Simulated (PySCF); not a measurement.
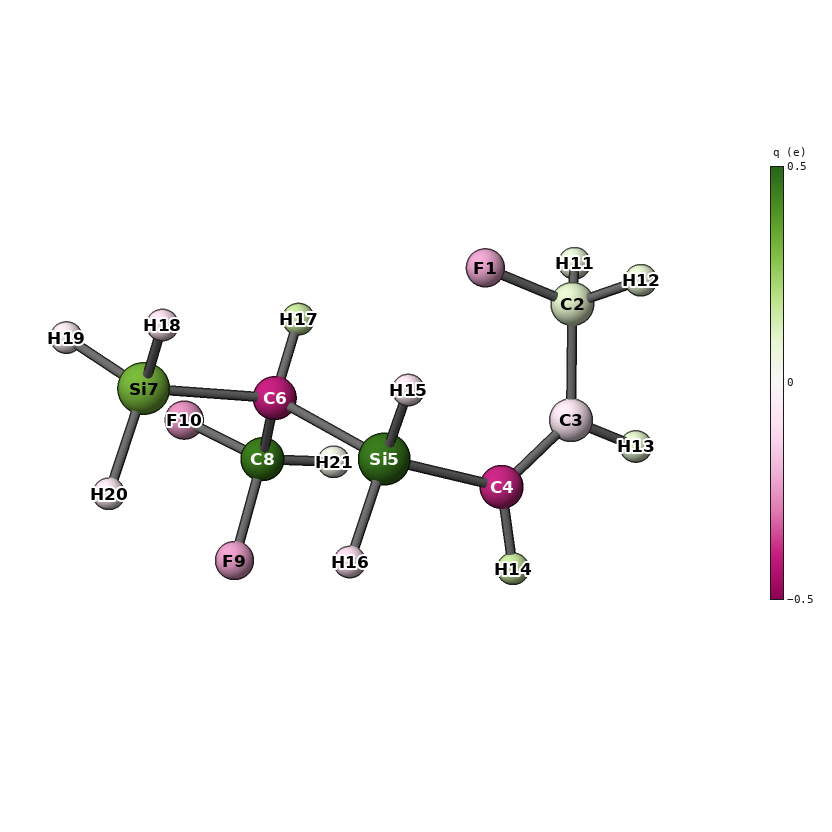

Atoms are coloured by their ESP-fitted charges. The geometry was computed by an optimisation with GFN2-xTB. No frequency run is at hand to confirm it as a minimum. Method: PBE0/pcSseg-1, gas phase (PySCF 2.14.0).

Give the ESP-fitted charges atom by atom.

| atom | value (e) |
| --- | --- |
| F1 | −0.22 |
| C2 | 0.11 |
| C3 | −0.07 |
| C4 | −0.38 |
| Si5 | 0.45 |
| C6 | −0.39 |
| Si7 | 0.31 |
| C8 | 0.45 |
| F9 | −0.23 |
| F10 | −0.25 |
| H11 | 0.08 |
| H12 | 0.09 |
| H13 | 0.10 |
| H14 | 0.16 |
| H15 | −0.08 |
| H16 | −0.11 |
| H17 | 0.16 |
| H18 | −0.09 |
| H19 | −0.06 |
| H20 | −0.06 |
| H21 | 0.04 |

The geometry is semi-empirical. Around Si such bond lengths and angles can be off by a tenth of an ångström or more and by several degrees, and values that hang on the shape move with them.

The PBE0/pcSseg-1 NMR shielding run behind this (21 atoms in its input) needed 1.8 min of wall time on one thread of Arm Neoverse N1, with a peak memory of 1.1 GiB. The host was shared, so the time is rough.
